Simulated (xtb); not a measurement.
# CH6NPSi (SMILES C=N[SiH2]P) at GFN1-xTB

Aim: the energy change on altering one bond length of CH6NPSi at GFN1-xTB, from 2 runs. 

The results are computed with xtb 6.7.1.

19 further runs of the same task are left out: 19 set aside as unsound or not needed.

## Step 1: The molecule

The species is CH6NPSi (10 atoms), meant as a singlet with charge 0. As SMILES, `C=N[SiH2]P`. The coordinates come from a GFN2-xTB relaxation. This is one conformer, not always the lowest.

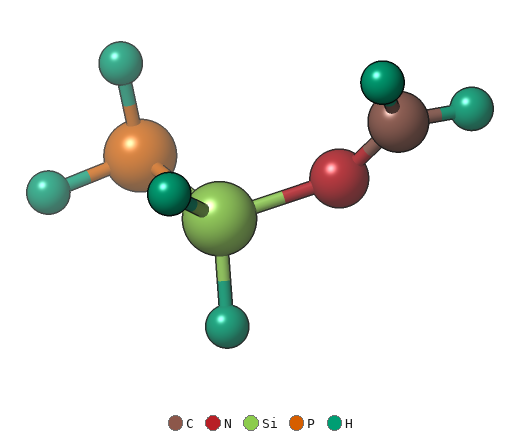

The structure, seen from a chosen angle (carbon brown, nitrogen red, silicon green, phosphorus orange, hydrogen teal).

## Step 2: Energy and gradient at GFN1-xTB

The input, start.xyz:

```xyz
10
start
C      0.57389     1.89022    -0.77800
N      0.40523     0.66102    -0.90587
Si     0.48651    -0.71605     0.11193
P     -1.63780    -1.44050     0.11498
H      0.87481     2.38816     0.14780
H      0.41473     2.53861    -1.63582
H      1.02856    -0.55655     1.47261
H      1.29952    -1.65479    -0.65658
H     -1.37905    -2.48829     0.98143
H     -2.06638    -0.62183     1.14752
```

The run is started by

```bash
$ xtb --gfn 1 --grad --json --parallel 1 -- start.xyz > run.log 2> xtb.err
```

Output:

```text
* xtb version 6.7.1
[...]
          :  # basis functions                  40          :
[...]
          :  # electrons                        24          :
[...]
          :  Hamiltonian                  GFN1-xTB          :
[...]
          :  net charge                          0          :
          :  unpaired electrons                  0          :
[...]
   *** convergence criteria satisfied after 11 iterations ***
[...]
         ::                     SUMMARY                     ::
         :::::::::::::::::::::::::::::::::::::::::::::::::::::
         :: total energy             -13.025028998302 Eh    ::
         :: gradient norm              0.046225014004 Eh/a0 ::
         :: HOMO-LUMO gap              2.930508960076 eV    ::
         ::.................................................::
         :: SCC energy               -13.164268873194 Eh    ::
         :: -> electrostatic           0.015862860237 Eh    ::
         :: repulsion energy           0.142855205153 Eh    ::
         :: dispersion energy         -0.003615330261 Eh    ::
         :: halogen bond corr.         0.000000000000 Eh    ::
         :: add. restraining           0.000000000000 Eh    ::
         :: total charge               0.000000000000 e     ::
         :::::::::::::::::::::::::::::::::::::::::::::::::::::
[...]
        12        2.0000           -0.3937999             -10.7158 (HOMO)
        13                         -0.2861057              -7.7853 (LUMO)
[...]
     #   Z sym  total        # sym  WBO       # sym  WBO       # sym  WBO
 ---------------------------------------------------------------------------
     1   6 C    3.960 --     2 N    1.867     6 H    0.971     5 H    0.968
                             3 Si   0.110
     2   7 N    3.233 --     1 C    1.867     3 Si   1.280
     3  14 Si   4.558 --     2 N    1.280     4 P    1.174     8 H    0.929
                             7 H    0.922     1 C    0.110
     4  15 P    3.142 --     3 Si   1.174     9 H    0.937    10 H    0.934
     5   1 H    1.007 --     1 C    0.968
     6   1 H    1.021 --     1 C    0.971
     7   1 H    0.991 --     3 Si   0.922
     8   1 H    0.991 --     3 Si   0.929
     9   1 H    1.003 --     4 P    0.937
    10   1 H    1.003 --     4 P    0.934
 ---------------------------------------------------------------------------
[...]
          | TOTAL ENERGY              -13.025028998302 Eh   |
          | GRADIENT NORM               0.046225014004 Eh/α |
          | HOMO-LUMO GAP               2.930508960076 eV   |
           -------------------------------------------------
[...]
```

Standard error:

```text
normal termination of xtb
```

Run time: 0.029 s. Hardware: 1 thread of Intel Xeon Platinum 8488C (Sapphire Rapids), shared host.

## Step 3: The distorted shape

The input, struc.xyz:

```xyz
10

C      0.54950600     2.30334300    -1.08334100
N      0.38084600     1.07414300    -1.21121100
Si     0.48651000    -0.71605000     0.11193000
P     -1.63780000    -1.44050000     0.11498000
H      0.85042600     2.80128300    -0.15754100
H      0.39034600     2.95173300    -1.94116100
H      1.02856000    -0.55655000     1.47261000
H      1.29952000    -1.65479000    -0.65658000
H     -1.37905000    -2.48829000     0.98143000
H     -2.06638000    -0.62183000     1.14752000
```

The run is started by

```bash
$ xtb struc.xyz -c 0 --grad --gfn 1 -P 1 > out.txt
```

Output:

```text
* xtb version 6.7.1
[...]
          :  # basis functions                  40          :
[...]
          :  # electrons                        24          :
[...]
          :  Hamiltonian                  GFN1-xTB          :
[...]
          :  net charge                          0          :
          :  unpaired electrons                  0          :
[...]
   *** convergence criteria satisfied after 12 iterations ***
[...]
         ::                     SUMMARY                     ::
         :::::::::::::::::::::::::::::::::::::::::::::::::::::
         :: total energy             -12.975402062002 Eh    ::
         :: gradient norm              0.098419858357 Eh/a0 ::
         :: HOMO-LUMO gap              3.194075286871 eV    ::
         ::.................................................::
         :: SCC energy               -13.098676716541 Eh    ::
         :: -> electrostatic           0.022125907250 Eh    ::
         :: repulsion energy           0.126711358856 Eh    ::
         :: dispersion energy         -0.003436704317 Eh    ::
         :: halogen bond corr.         0.000000000000 Eh    ::
         :: add. restraining           0.000000000000 Eh    ::
         :: total charge              -0.000000000000 e     ::
         :::::::::::::::::::::::::::::::::::::::::::::::::::::
[...]
        12        2.0000           -0.3684533             -10.0261 (HOMO)
        13                         -0.2510732              -6.8320 (LUMO)
[...]
     #   Z sym  total        # sym  WBO       # sym  WBO       # sym  WBO
 ---------------------------------------------------------------------------
     1   6 C    3.972 --     2 N    1.973     5 H    0.964     6 H    0.963
     2   7 N    3.085 --     1 C    1.973     3 Si   0.994
     3  14 Si   4.265 --     4 P    1.200     2 N    0.994     8 H    0.922
                             7 H    0.910
     4  15 P    3.164 --     3 Si   1.200    10 H    0.929     9 H    0.927
     5   1 H    1.010 --     1 C    0.964
     6   1 H    1.025 --     1 C    0.963
     7   1 H    0.997 --     3 Si   0.910
     8   1 H    0.995 --     3 Si   0.922
     9   1 H    1.000 --     4 P    0.927
    10   1 H    1.002 --     4 P    0.929
 ---------------------------------------------------------------------------
[...]
          | TOTAL ENERGY              -12.975402062002 Eh   |
          | GRADIENT NORM               0.098419858357 Eh/α |
          | HOMO-LUMO GAP               3.194075286871 eV   |
           -------------------------------------------------
[...]
```

Standard error:

```text
normal termination of xtb
```

It took 0.029 s on 1 thread of Intel Xeon Platinum 8488C (Sapphire Rapids), shared host.

## Step 4: Outcome

At GFN1-xTB:

```
                                                          quantity         value
                                         first shape: total energy  -13.02503 Eh
                                        first shape: dipole moment        2.58 D
                                          first shape: HOMO energy     -10.72 eV
                                          first shape: LUMO energy      -7.79 eV
                                        first shape: HOMO–LUMO gap       2.93 eV
                                    first shape: dispersion energy  -9.49 kJ/mol
                             first shape: largest force on an atom    1.353 eV/Å
                                     distorted shape: total energy  -12.97540 Eh
                                    distorted shape: dipole moment        3.09 D
                                      distorted shape: HOMO energy     -10.03 eV
                                      distorted shape: LUMO energy      -6.83 eV
                                    distorted shape: HOMO–LUMO gap       3.19 eV
                                distorted shape: dispersion energy  -9.02 kJ/mol
                         distorted shape: largest force on an atom    4.057 eV/Å
energy change with the N2–Si3 bond stretched from 1.714 to 2.229 Å      1.350 eV
```

**Reading.** With the N2–Si3 bond stretched from 1.714 to 2.229 Å the energy rises by 1.35 eV (31 kcal/mol). The first shape isn't relaxed at this level, so the change isn't measured from a minimum. The largest force (first shape) is 1.35 eV/Å: the shape isn't a stationary point for this species at this level. Mulliken charges (first shape) run from -0.33 on N2 to +0.25 on Si3.
